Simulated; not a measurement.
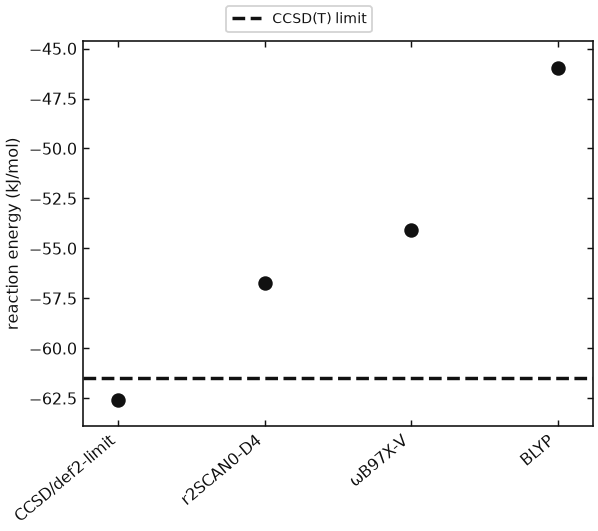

Electronic reaction energy of Si₂H₃F₃ (F[Si](F)(F)[SiH3]) + AlNH₃Cl ([NH2][AlH][Cl]) → AlSiNH₅Cl ([SiH3][NH][AlH][Cl]) + SiHF₃ (F[SiH](F)F) (SMILES in brackets) at several levels (functionals in def2-TZVPP unless a basis is named), isolated molecules at PBE0-D4 triple-zeta geometries, minima by their frequencies, no zero-point or thermal terms. The line is frozen-core CCSD(T) at the basis limit (MP2 extrapolated from triple and quadruple zeta, plus CCSD(T) less MP2 in a smaller set). No dispersion term is added to BLYP.

Q: What do zero-point energy and temperature add?

A: Zero-point change −1.5 kJ/mol; at 298.15 K and 1 bar the CCSD(T) limit plus thermal terms gives an enthalpy of reaction of −65.0 and a free energy of −63.5 kJ/mol (harmonic PBE0-D4 modes, ideal gas).

Q: Give the values.

A:
```tsv
level	kJ/mol	less CCSD(T) limit
CCSD/def2-limit	−62.6	−1.1
r2SCAN0-D4	−56.7	4.7
ωB97X-V	−54.1	7.4
BLYP	−46.0	15.5
CCSD(T) limit	−61.5	0.0
```

Known limits of this run: one conformer of each flexible molecule.
